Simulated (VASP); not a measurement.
# Density of states by layer: Sc(0001)

A slab of 8 layers with Sc(0001) faces, relaxed. Computed with PBE in VASP (a plane-wave cutoff of 320 eV and 12 × 12 × 1 k-points). The curves give the density of states an atom of a layer. Energies come in steps of 0.2 eV.

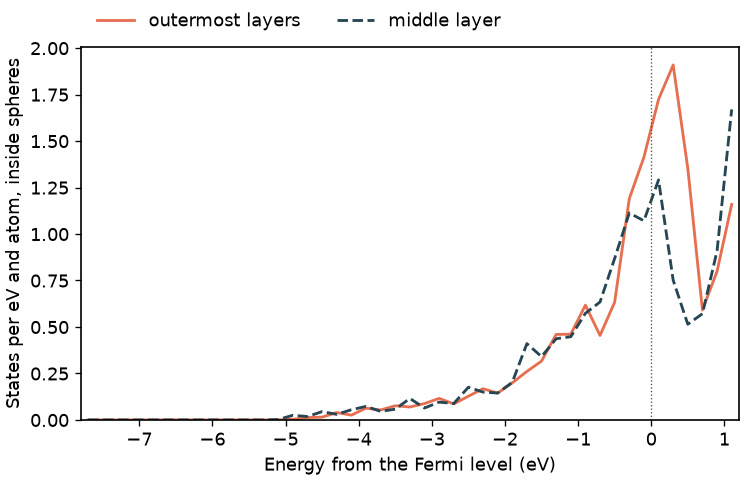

On average between 0 and 1 eV the outermost layers have 1.3 states per eV and atom, the middle layer 0.81.

Measured cost: 55 s on 4 MPI ranks of AMD EPYC 9R45 (Zen 5), shared host (VASP, SCF, PBE, Sc, 8 atoms, k-mesh 12×12×1, cutoff 320 eV).
